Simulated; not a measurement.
# BCl2FH3N: the cost of one run

Program: an electronic-structure code. Level of theory: RKS revPBE/def2-SVP. These are calculated values, not measurements.

## 1. The starting structure

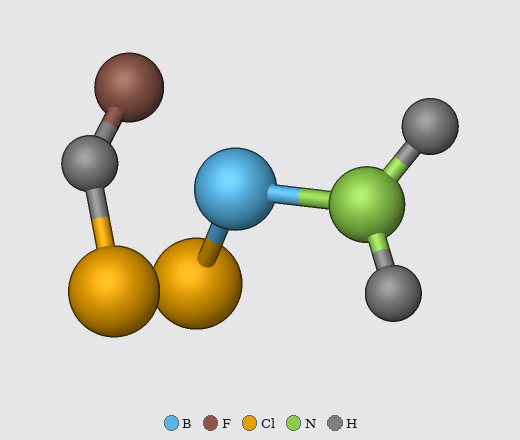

The starting structure, seen from a free direction (boron blue, fluorine brown, chlorine amber, nitrogen green, hydrogen grey).

Structure file:

```xyz
8

B     0.0000    0.0000    0.0000
F     0.0000    0.0000    1.6700
Cl    1.6108    0.0000   -0.9300
N    -1.3423    0.0000   -0.7750
H    -2.0112   -0.8164   -0.6764
H    -1.5914    0.8164   -1.4036
Cl    0.0968    2.0475    0.6811
H     0.0504    1.0668    1.6505
```

## 2. Pulling towards end A

Springs on the bonds that form and break draw the guess towards this end; the thresholds are loose.

The input, input.yaml:

```yaml
crystal:
  periodic: [false, false, false]
  atoms:
    - { symbol: B, position_ang: [0.0, 0.0, 0.0] }
    - { symbol: F, position_ang: [0.0, 0.0, 1.67] }
    - { symbol: Cl, position_ang: [1.6108, 0.0, -0.93] }
    - { symbol: "N", position_ang: [-1.3423, 0.0, -0.775] }
    - { symbol: H, position_ang: [-2.0112, -0.8164, -0.6764] }
    - { symbol: H, position_ang: [-1.5914, 0.8164, -1.4036] }
    - { symbol: Cl, position_ang: [0.0968, 2.0475, 0.6811] }
    - { symbol: H, position_ang: [0.0504, 1.0668, 1.6505] }
basis:
  gaussian: { orbitals: def2-SVP }
hamiltonian:
  xc: revpbe
relax:
  f_tol: 0.15
  max_steps: 25
  restrain:
    - { distance: [0, 6], at: 3.06, k: 30.0 }
    - { distance: [7, 1], at: 2.12, k: 30.0 }
    - { distance: [0, 1], at: 1.32, k: 30.0 }
    - { distance: [7, 6], at: 1.37, k: 30.0 }
```

Launch:

```
> dft run input.yaml --threads 2 --pin off --max-ram 3072MiB --backend cpu --events-out ev --progress --plain --runs-dir out
```

Q: Estimate wall time and peak memory on 2 threads of AMD EPYC 9R45 (Zen 5), shared host.

About 6.4 s, with a peak of 0.16 GiB.
